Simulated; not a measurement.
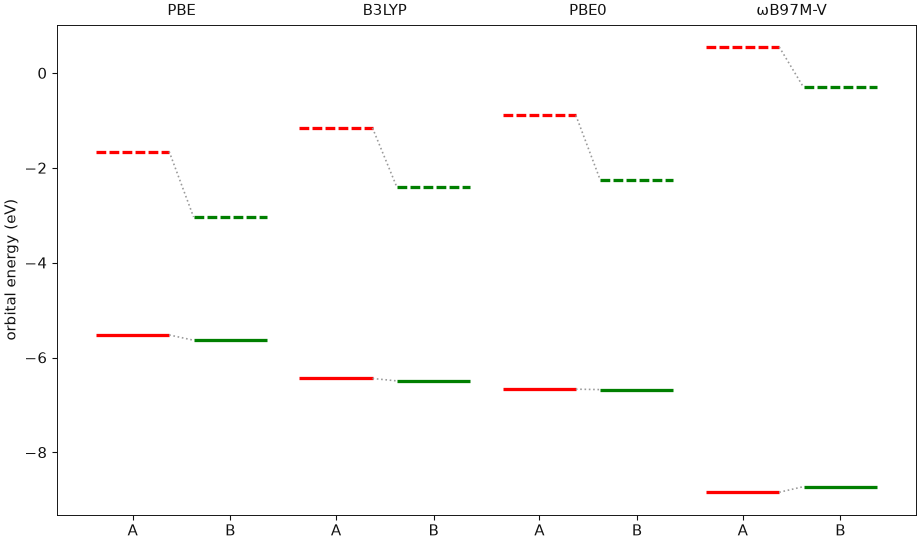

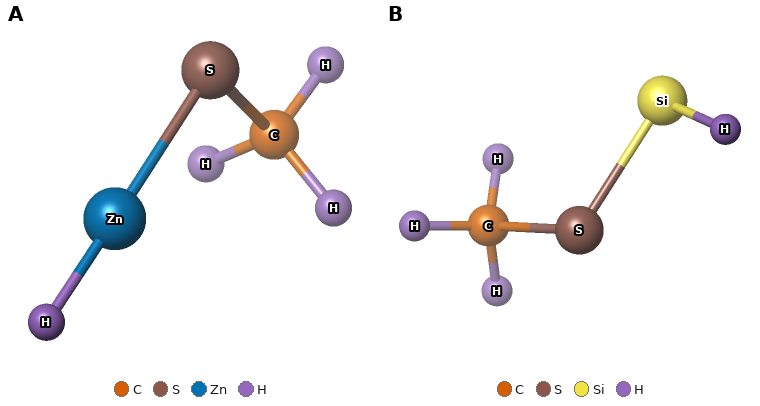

One change: A, CH₄SZn (SMILES C[S][ZnH]), becomes B, CH₄SSi (SMILES CS[SiH]). ZnH on S is replaced by SiH. HOMO (solid) and LUMO (dashed) computed in def2-TZVPP at PBE0-D4/def2-TZVP geometries, both minima by their frequencies, gas phase. Empty levels above zero depend strongly on the basis.

> What does the change do to HOMO and LUMO?

PBE: the HOMO falls by 0.11 eV, the LUMO falls by 1.38 eV, and the separation goes from 3.87 to 2.60 eV. B3LYP: the HOMO falls by 0.05 eV, the LUMO falls by 1.25 eV, and the separation goes from 5.28 to 4.08 eV. PBE0: the HOMO hardly moves, the LUMO falls by 1.36 eV, and the separation goes from 5.78 to 4.42 eV. ωB97M-V: the HOMO rises by 0.12 eV, the LUMO falls by 0.85 eV, and the separation goes from 9.39 to 8.42 eV.

> Do the functionals agree on the effect?

Not on every direction; the HOMO shift lies between −0.11 and 0.12 eV and the LUMO shift between −1.38 and −0.85 eV, while the separations themselves differ by up to 5.8 eV between functionals.
